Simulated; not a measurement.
# Single-point calculation, with input and output: RaBr₂

RaBr₂ (3 atoms in the cell), computed with DFT, PBE, dispersion d4, plane waves, PAW, no spin polarisation.

The structure was built on a prototype by a generator; it need not be a known phase. Figures and captions count atoms from 1; the log counts them from 0 in places.

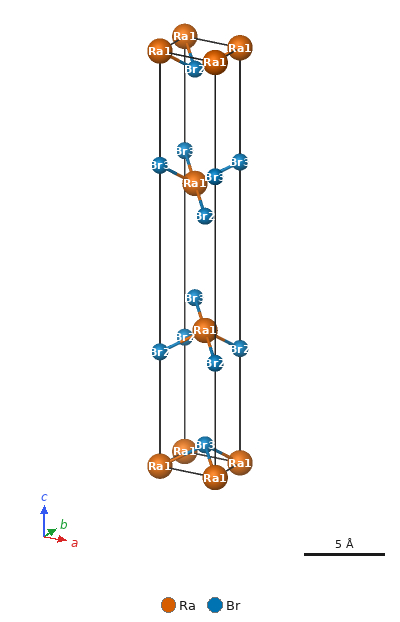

**Figure 1.** The structure as given in the input (ball-and-stick view of the cell 3 times as large as that of the calculation, set on its symmetry axes, seen slightly off an axis; atoms are numbered from 1 in the order of the input). Near neighbours in the crystal (not all of them lie inside the picture): Ra has 6 Br at 3.34 Å; Br has 3 Ra at 3.34 Å.

### Summary

| quantity | value |
| --- | --- |
| outcome | converged |
| space group (tolerance 0.01 Å) | R-3m (166) |
| electrons treated | 34 |
| free energy | −20931.3611 eV |
| Fermi energy | 1.495 eV |
| gap on the k-point mesh | 4.50 eV |
| pressure | −0.35 GPa |
| largest force (length of the vector) | 0.038 eV/Å |
| hardware | 2 threads of AMD EPYC (Zen 5), 16 GiB of memory available, shared host |
| wall time | 3.4 s (CPU time 6.6 s) |
| peak memory | 1 GiB |

Settings chosen away from the usual ones: hamiltonian.dispersion = "d4". Warnings of the run: the exchange-correlation potential is rough where the density is thin. Spin–orbit coupling is left out, which matters for Ra.

### The input
```yaml
crystal:
  lattice:
    - [2.567067775999, 1.482097271551, 8.821883807892]
    - [-2.567067775999, 1.482097271551, 8.821883807892]
    - [0.0, -2.964194542952, 8.821883807917]
  atoms:
    - { symbol: Ra, position: [0.0, 0.0, 0.0] }
    - { symbol: Br, position: [0.275322842, 0.275322842, 0.275322842] }
    - { symbol: Br, position: [0.724677158, 0.724677158, 0.724677158] }
basis:
  ecutwfc: 600
  ecutrho_ratio: 5
kpoints:
  mp_grid: { grid: [6, 6, 6] }
hamiltonian:
  xc: pbe
  dispersion: d4
scf:
  occupations: { method: gaussian, width: 0.05 }
output:
  forces: true
  stress: true
  write_density: true
  write_potential: true
  elf: true
  volumetric_format: npy
```

Run as:
```bash
dft run input.yaml --threads 2 --pin off --max-ram 3072MiB --backend cpu --events-out ev --progress --plain --runs-dir out
```

### The program's output
```
basis.fft_grid_basis auto: the FFT boxes are laid along the combinations [[1, -1, 0], [0, 1, 0], [0, -1, 1]] of the cell's own vectors, 5.134, 9.307 and 5.134 Å long. The dense box has 48×90×48 points. Along the cell's own vectors, as sized, it would have 90×90×90, 3.52 times as many. Of the 12 symmetry operations that the crystal satisfies within crystal.symmetry.tolerance (time reversal apart; of a slab, those that keep its plane) the dense box along the cell's own vectors carries 12, and the one as laid loses 8 of those. basis.fft_grid_basis: typed keeps the cell's own vectors: state it where this run's energies or levels are differenced outside the engine with another run's, or held beside a run that keeps those vectors. Those combinations have planes normal to reciprocal vector 3, as the cell's own vectors have. Each planar average written beside output.write_density, output.write_potential has a row for each plane of the box: 48. The volumetric files lie along those combinations, not along the cell's own vectors: a cube or XSF file states them, and fields.json those of NumPy files.
Engine: dft, x86_64-unknown-linux-gnu
Pseudopotentials: kind: paw
Pseudopotential: Ra, paw, valence charge 20, recommended cutoff 540 eV (normal), Ra.paw
Pseudopotential: Br, paw, valence charge 7, recommended cutoff 420 eV (normal), Br.paw
Functional definition: PBE
  parameter kappa = 0.804
  parameter beta = 0.06672455060314922
  exchange = pbe_x(kappa = kappa, mu = beta*pi^2/3)
  correlation = pbe_c(beta = beta)
Crystal: 3 atoms, lattice volume = 201.385 Å³
Basis set: ecut = 600 eV, 6743 PW (Γ), FFT grids on a1−a2, a2, −a2+a3, exchange–correlation on 96×180×96 points (8 copies of the dense FFT grid, shifted against one another)
Bands: 21, of which v1, the nominal top of the filled ones, is band 17 counted from 1 (16 counted from 0)
Symmetry: 12 space group operations
Space group: R-3m (ITA 166), of the structure as read, at distance tolerance 5.9e-5 Å
k-points: 32 of 216
Non-local potential: Ra, projectors of the file, l = 0: 3, l = 1: 3, l = 2: 3, l = 3: 3
Non-local potential: Br, projectors of the file, l = 0: 2, l = 1: 2, l = 2: 2
PAW form: soft (Blöchl's): semilocal exchange-correlation on the pseudo side does not see the compensation charge
PAW one-centre angular grid: Ra, 590 points (default); XC on 64 Gauss nodes
PAW one-centre angular grid: Br, 110 points (default); XC on 64 Gauss nodes
Initial density: superposition of atomic densities (chi_scale 0.1, normalization cell, long waves kept (reshape's long-wave potential 0.17 eV rms))
Initial wavefunctions: pseudopotential atomic-orbital guess
Functional: x = pbe(κ = 0.804, μ = 0.2195149727645171), c = pbe(β = 0.06672455060314922)
SCF iter   1: F=—  HF=-20933.994185 eV  |F-HF|=—  |Δ(HF+E_count)|=         —  Δρ=3.38e-2  dr2=7.18e0  ethr=3.10e-3  ⟨swp⟩=12.4  Hψ=5311  notcnv=0
preconditioner: auto → Resta (q_TF=auto, 2.028 Å⁻¹)  ε∞=2.3  [insulator: Δε(μ)=3.537 eV  Ē_g=10.677 eV  σ=0.050 eV  W_gap=1.00  n_scr=28 (ndim 8)  ℏωp=12.3 eV  f_vac=0.338  D(μ)=0.00/eV (n_scr^D=0)  ε∞_Penn≈2.3]
SCF iter   2: F=—  HF=-20931.608754 eV  |F-HF|=—  |Δ(HF+E_count)|=    2.39e0  Δρ=1.02e-2  dr2=6.31e-1  ethr=3.10e-3  ⟨swp⟩=5.8  Hψ=2178  notcnv=0
SCF iter   3: F=—  HF=-20931.372985 eV  |F-HF|=—  |Δ(HF+E_count)|=   2.36e-1  Δρ=4.32e-3  dr2=8.19e-2  ethr=1.86e-3  ⟨swp⟩=5.1  Hψ=1439  notcnv=0
SCF iter   4: F=—  HF=-20931.359073 eV  |F-HF|=—  |Δ(HF+E_count)|=   1.39e-2  Δρ=1.11e-3  dr2=3.50e-3  ethr=2.41e-4  ⟨swp⟩=6.2  Hψ=1781  notcnv=0  defer=3
SCF iter   5: F=—  HF=-20931.360879 eV  |F-HF|=—  |Δ(HF+E_count)|=   1.81e-3  Δρ=2.87e-4  dr2=2.58e-4  ethr=1.03e-5  ⟨swp⟩=2.5  Hψ=1095  notcnv=0  defer=2
SCF iter   6: F=—  HF=-20931.360998 eV  |F-HF|=—  |Δ(HF+E_count)|=   1.19e-4  Δρ=5.03e-5  dr2=6.28e-6  ethr=7.60e-7  ⟨swp⟩=2.2  Hψ=1202  notcnv=0  defer=1
SCF iter   7: F=—  HF=-20931.361069 eV  |F-HF|=—  |Δ(HF+E_count)|=   7.09e-5  Δρ=5.86e-6  dr2=1.46e-7  ethr=1.85e-8  ⟨swp⟩=2.0  Hψ=968  notcnv=0
SCF iter   8: F=-20931.361069 eV  HF=-20931.361069 eV  |F-HF|=1.78e-8  |Δ(HF+E_count)|=   1.33e-7  Δρ=1.92e-6  dr2=1.44e-8  ethr=2.94e-10  ⟨swp⟩=17.1  Hψ=7423  notcnv=0
SCF 1 converged in 8 iterations: F = -20931.361069 eV  dr2 = 1.44e-8
  greatest PAW one-centre occupation: 0.994 electrons in one spin orbital (limit 2), on the Ra atom at site 0 (counted from 0), in its partial waves of l = 2
WARN: The input density's exchange-correlation potential varies sharply where the density is thin. Do not read a vacuum level from v_tot or v_xc, or from such a field of the output density. On a cell that repeats whose density bears no net charge and no dipole along the vacuum's axis use v_es (v_loc + v_h of the components); under efield.dipole_correction with no amplitude use v_es + v_field, which holds any external_charges[].barrier, or the levels of the report's work_function block, which leave it out; under a non-zero efield.amplitude the vacuum is tilted and has no level; on a cell that repeats and bears such a dipole with no correction it is tilted too, and efield.dipole_correction with no amplitude gives each side of its ramp a level where efield: is served; in a cell that repeats whose density bears a net charge (total_charge, or a fill off its count) it is curved and has none; of a slab under crystal.periodic whose density bears no net charge use v_es, which has a level on each side, short of where the two are joined; of another it falls or rises all the way out and has none; of a slab beside external_charges read slab_vacuum_level instead, which it has where they leave it neutral. The grid or the basis barely resolves most such structure, and the values can differ between equally converged runs; as a rule a tighter scf.convergence.dr2_threshold does not remove it. Where the density itself ripples (under the LDA too) a higher basis.ecutwfc lessens it. The files hold the spikes' plane waves up to the density's cutoff. Files: v_tot and the like, and their columns of v_z.tsv (output.write_potential); v_xc and the like, and their columns of v_comp_z.tsv (output.write_potential_components); where files of the output density stand in their place, no point of their own thin density is over the threshold below, and this is of outcome.potential() and, of a run that writes arrays (npy), the arrays of these names. Measured: with its Gaussian average of σ = 0.25 Å subtracted twice, the exchange-correlation potential is over 0.1 eV at 20238 of the grid points where the equally averaged density (valence and model cores) is under 1e-3 e/Å³, and 1.95 eV at the most among them, at an averaged density of 1.1e-4 e/Å³. See output.write_potential in the manual, Limitations
SCF converged after 8 iterations
Free energy (F): -20931.361069 eV
Harris-Foulkes:  -20931.361069 eV  (|F-HF|=1.78e-8)
Internal energy: -20931.361069 eV  (E = F + TS)
E sigma→0 (E₀):  -20931.361069 eV
Fermi energy:    1.494652 eV
--- Per-component energies (eV) ---
  E_band       = -804.108727
  E_kinetic    = 591.757648
  E_local      = -5824.161136  (includes V_loc(G=0)·N_el)
  E_nonlocal   = 625.649688
  E_hartree    = 2325.199060
  E_xc         = -1128.077818
  E_vxc        = -402.653900  (∫ρ·V_xc dr)
  E_paw        = -15921.568183  (= ΣΔE_a)
  E_vpaw       = -445.099076  (= ΣTr[D̂ρ^β])
  E_aug_tail   = 0.000226  (compensation charges beyond the density's cutoff)
  E_ewald      = -1599.702951
  E_disp       = -0.457603  (pairwise vdW)
  E_smearing   = -0.000000  (= −TS)
  E_closure    = -0.000000  (closes the sum)
  Σ components = -20931.361069   (vs F -20931.361069, Δ=0.00e0)
--- Forces (eV/Å), atoms counted from 1 ---
  atom   1  Ra     0.00000000     0.00000000    -0.00000000
  atom   2  Br     0.00000000     0.00000000     0.03769644
  atom   3  Br     0.00000000    -0.00000000    -0.03769644
  max |Σ_I F_I| component: 6.94e-18 eV/Å
--- Stress (GPa, compression-positive) ---
       -0.391744       0.000000       0.000000
        0.000000      -0.391744       0.000000
        0.000000       0.000000      -0.274188
  P = ⅓ Tr σ = -0.3526 GPa (-3.526 kbar)
--- Band table (eV; the first three rows and the last of 32) ---
  k-point 0: bands = ["-62.1790", "-62.1706", "-62.1706", "-62.1507", "-62.1507", "-28.1364", "-13.0738", "-13.0656", "-9.8414", "-9.8414", "-9.7273", "-1.6883", "-1.6509", "-1.6509", "-0.8778", "-0.8778", "-0.8203", "3.7430", "5.2877", "5.2877", "6.1231"]
  k-point 1: bands = ["-62.1790", "-62.1706", "-62.1706", "-62.1507", "-62.1507", "-28.1350", "-13.1041", "-13.0557", "-9.8587", "-9.8175", "-9.7579", "-1.6771", "-1.5793", "-1.5775", "-1.0067", "-0.9186", "-0.7785", "4.1908", "5.0831", "5.5261", "5.9711"]
  k-point 2: bands = ["-62.1790", "-62.1706", "-62.1706", "-62.1507", "-62.1507", "-28.1322", "-13.1775", "-13.0184", "-9.9161", "-9.8928", "-9.6745", "-1.8075", "-1.4334", "-1.3677", "-1.0377", "-0.9916", "-0.7853", "4.6929", "5.3382", "5.7853", "6.1343"]
  k-point 31: bands = ["-62.1790", "-62.1706", "-62.1706", "-62.1507", "-62.1507", "-28.1364", "-13.0743", "-13.0651", "-9.8414", "-9.8414", "-9.7273", "-1.6602", "-1.6499", "-1.6499", "-0.8793", "-0.8793", "-0.8689", "4.0975", "5.2929", "5.2929", "5.3050"]
```

### File rho_z.tsv
```
# z_ang	rho[e/angstrom^3]
# format = dft-planar-average/11
# lattice	2.567067776	1.482097272	8.821883808
# lattice	-2.567067776	1.482097272	8.821883808
# lattice	0.000000000	-2.964194543	8.821883808
# sites	3
# site	88	0.000000000	0.000000000	0.000000000
# site	35	0.000000000	0.000000000	7.286598365
# site	35	0.000000000	0.000000000	19.179053058
0.000000	4.063941e-1
0.193887	3.823168e-1
0.387773	3.471283e-1
0.581660	3.337367e-1
0.775547	3.116507e-1
0.969433	2.636697e-1
1.163320	2.178728e-1
1.357207	1.907113e-1
1.551094	1.730361e-1
1.744980	1.576048e-1
1.938867	1.439639e-1
2.132754	1.322658e-1
2.326640	1.227125e-1
2.520527	1.153778e-1
2.714414	1.100556e-1
2.908300	1.063301e-1
3.102187	1.035140e-1
3.296074	1.007647e-1
3.489960	9.723645e-2
3.683847	9.243023e-2
3.877734	8.647494e-2
4.071621	8.012662e-2
4.265507	7.449561e-2
4.459394	7.063797e-2
4.653281	6.926920e-2
4.847167	7.063797e-2
5.041054	7.449561e-2
5.234941	8.012662e-2
5.428827	8.647494e-2
5.622714	9.243023e-2
5.816601	9.723645e-2
6.010488	1.007647e-1
6.204374	1.035140e-1
6.398261	1.063301e-1
6.592148	1.100556e-1
6.786034	1.153778e-1
6.979921	1.227125e-1
7.173808	1.322658e-1
7.367694	1.439639e-1
7.561581	1.576048e-1
7.755468	1.730361e-1
7.949354	1.907113e-1
8.143241	2.178728e-1
8.337128	2.636697e-1
8.531015	3.116507e-1
8.724901	3.337367e-1
8.918788	3.471283e-1
9.112675	3.823168e-1
```

### File v_z.tsv
```
# z_ang	v_es[eV]	v_tot[eV]
# format = dft-planar-average/11
# xc	pbe
# density_cutoff_ev	3000
# datasets	Ra=:simpson_from_first_knot:soft	Br=:simpson_from_first_knot:soft
# lattice	2.567067776	1.482097272	8.821883808
# lattice	-2.567067776	1.482097272	8.821883808
# lattice	0.000000000	-2.964194543	8.821883808
# sites	3
# site	88	0.000000000	0.000000000	0.000000000
# site	35	0.000000000	0.000000000	7.286598365
# site	35	0.000000000	0.000000000	19.179053058
0.000000	-2.294613e-1	-7.062689e0
0.193887	-3.254429e-1	-7.136988e0
0.387773	-5.875207e-1	-7.336763e0
0.581660	-9.325181e-1	-7.585639e0
0.775547	-1.198378e0	-7.730094e0
0.969433	-1.179367e0	-7.574464e0
1.163320	-7.819112e-1	-7.040357e0
1.357207	-1.590799e-1	-6.299599e0
1.551094	3.677423e-1	-5.683444e0
1.744980	6.079949e-1	-5.376091e0
1.938867	6.800574e-1	-5.243180e0
2.132754	7.931969e-1	-5.061229e0
2.326640	9.614141e-1	-4.808920e0
2.520527	1.159168e0	-4.508793e0
2.714414	1.409848e0	-4.138063e0
2.908300	1.719599e0	-3.695083e0
3.102187	2.093908e0	-3.181865e0
3.296074	2.530781e0	-2.612237e0
3.489960	3.023015e0	-2.006754e0
3.683847	3.548321e0	-1.397158e0
3.877734	4.068510e0	-8.237952e-1
4.071621	4.529208e0	-3.338225e-1
4.265507	4.876922e0	3.009382e-2
4.459394	5.082542e0	2.447672e-1
4.653281	5.149569e0	3.148127e-1
4.847167	5.082542e0	2.447672e-1
5.041054	4.876922e0	3.009382e-2
5.234941	4.529208e0	-3.338225e-1
5.428827	4.068510e0	-8.237952e-1
5.622714	3.548321e0	-1.397158e0
5.816601	3.023015e0	-2.006754e0
6.010488	2.530781e0	-2.612237e0
6.204374	2.093908e0	-3.181865e0
6.398261	1.719599e0	-3.695083e0
6.592148	1.409848e0	-4.138063e0
6.786034	1.159168e0	-4.508793e0
6.979921	9.614141e-1	-4.808920e0
7.173808	7.931969e-1	-5.061229e0
7.367694	6.800574e-1	-5.243180e0
7.561581	6.079949e-1	-5.376091e0
7.755468	3.677423e-1	-5.683444e0
7.949354	-1.590799e-1	-6.299599e0
8.143241	-7.819112e-1	-7.040357e0
8.337128	-1.179367e0	-7.574464e0
8.531015	-1.198378e0	-7.730094e0
8.724901	-9.325181e-1	-7.585639e0
8.918788	-5.875207e-1	-7.336763e0
9.112675	-3.254429e-1	-7.136988e0
```

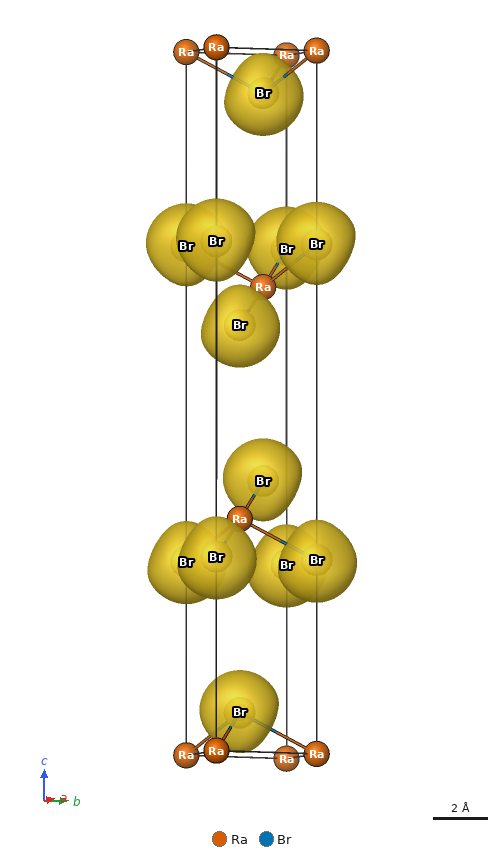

**Figure 2.** Isosurface of the ELF at 0.65 (yellow), seen at an oblique angle. Core shells and regions of very low density are left out. Sticks mark near contacts. The outline is the cell set on symmetry axes. In a PAW calculation such maps are meaningful between the atoms, not at the nuclei.

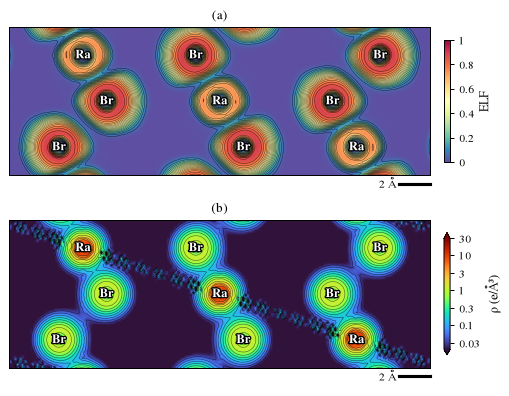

**Figure 3.** (a) ELF; (b) valence charge density (pseudo) on the (110) plane of the conventional cell. Atoms in the plane: Ra and Br. Ra–Br (3.34 Å): ρ is about 0.14 e/Å³ halfway; the ELF peaks at about 0.90 in the valence shell of Br, 0.9 Å from its nucleus, and drops to about 0.10 between the two atoms (a largely ionic contact). The density dies away to nearly zero in the voids. The strong features right at Ra lie inside the PAW spheres (semicore, d or f shells) and say nothing about bonding.

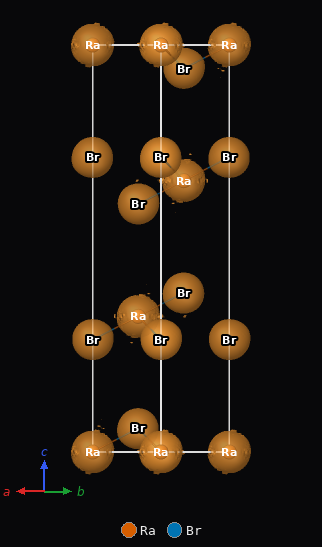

**Figure 4.** Isosurface of the valence pseudo-density at 0.2 e/Å³ (orange), seen along [110]. Sticks mark near contacts. The outline is the cell set on symmetry axes. At this value the density breaks into separate islands; it holds about 85 % of the electrons treated as valence (semicore included). It is pinched off along the Ra–Br (3.34 Å) contacts. On the grid the lowest density along these lines, outside the cores, is 0.14 e/Å³ (Ra–Br, 3.34 Å).
